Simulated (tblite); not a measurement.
# Frequency calculation, with input and output: C6H14BNSi

System: C6H14BNSi.
Method: GFN2-xTB harmonic vibrations, gas phase (tblite 0.8.0).

It belongs to a series of runs on one base structure; here: SiH2 inserted into a B-N bond.

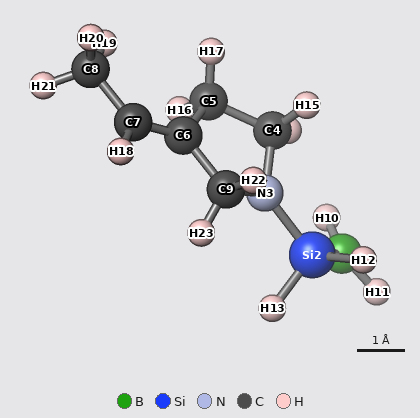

The structure (ball-and-stick view, seen at a tilt; atoms are numbered from 1 in the order of the input).

**Input**
```
{"job": {"kind": "ir", "xc": "GFN2-xTB", "basis": "xTB"}, "charge": 0, "multiplicity": 1}
B      3.852777     1.062129    -0.568636
Si     2.809802    -0.505653    -0.056688
N      1.127922    -0.154863     0.047547
C      0.536986     1.058039     0.558829
C     -0.887622     1.044487    -0.004760
C     -1.190767    -0.427229    -0.111665
C     -2.360139    -0.993047    -0.363341
C     -3.650033    -0.272233    -0.587337
C      0.103021    -1.168728     0.114975
H      3.395489     2.099502    -0.854946
H      5.018058     0.975197    -0.624639
H      3.302628    -1.157740     1.192247
H      2.838712    -1.611181    -1.040165
H      1.115321     1.928354     0.249804
H      0.493450     1.045623     1.660059
H     -0.911423     1.501537    -0.996905
H     -1.590969     1.573024     0.637987
H     -2.420666    -2.072822    -0.413534
H     -3.510227     0.804496    -0.590095
H     -4.365943    -0.531767     0.193116
H     -4.083390    -0.570661    -1.541578
H      0.084204    -1.658883     1.102714
H      0.288055    -1.940597    -0.633790
```

The first line tells a small driver script what to run in tblite; the rest is the geometry in Å.

Machine: 1 CPU thread, shared host.

Command:
```bash
OMP_NUM_THREADS=1 python <driver script> task.json out
```

**The program's output**
```
mode    cm-1     km/mol
  1      37.1      0.09
  2      59.7      0.07
  3      73.7      0.14
  4      80.0      0.11
  5      98.6      1.03
  6     147.6      0.22
  7     193.4      1.20
  8     227.0      0.83
  9     252.9      0.79
 10     270.8      6.69
 11     385.6     27.95
 12     404.3     24.27
 13     421.4      7.37
 14     503.2      3.10
 15     590.9      3.11
 16     615.7     45.33
 17     636.5     30.84
 18     693.6      7.69
 19     740.9     58.43
 20     746.6     96.46
 21     788.5    145.02
 22     811.5     57.38
 23     836.5    193.62
 24     851.5     39.32
 25     902.9      4.11
 26     969.8      1.25
 27    1001.9     10.62
 28    1029.7      8.22
 29    1037.4      7.02
 30    1047.9      1.37
 31    1102.4     54.23
 32    1111.3     69.81
 33    1147.2      8.94
 34    1160.1      3.00
 35    1191.5     48.23
 36    1199.2     20.87
 37    1203.0     12.50
 38    1255.3     13.52
 39    1266.9      4.45
 40    1304.1     78.44
 41    1309.5     12.10
 42    1335.3     22.50
 43    1402.5      1.95
 44    1459.1      1.30
 45    1473.3      0.84
 46    1483.6      2.72
 47    1489.1      1.69
 48    1491.4      2.91
 49    1763.8      1.91
 50    2009.7    441.71
 51    2119.8    272.01
 52    2650.1     69.00
 53    2675.4    140.80
 54    2808.9     58.26
 55    2826.8     96.33
 56    2956.9     31.13
 57    2969.7     29.56
 58    2991.1     39.02
 59    2992.8     25.30
 60    2995.3     51.27
 61    3009.9     41.46
 62    3048.4     12.48
 63    3062.9     68.36
```

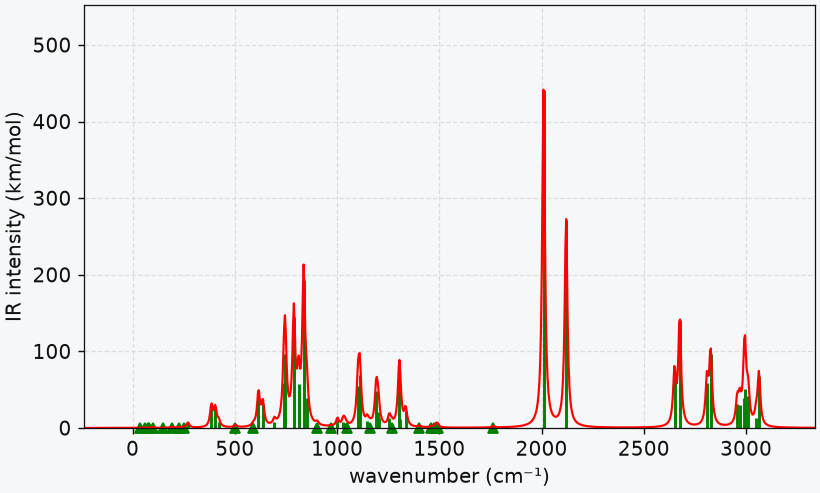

Harmonic infrared spectrum, unscaled: sticks (degenerate modes added up, dark ones marked on the axis) with a Lorentzian envelope of 16 cm⁻¹ full width, scaled to the tallest stick. 63 modes from 37 to 3063 cm⁻¹, none imaginary. The strongest line is at 2010 cm⁻¹ (442 km/mol).

**Summary**

```csv
quantity,value
outcome,converged
total energy,−703.5609 eV
zero-point energy,115.4000 kcal/mol
wall time,1.1 s
peak memory,0.18 GiB
```

Hardware: one thread of Arm Neoverse V1. The machine was shared with other jobs.
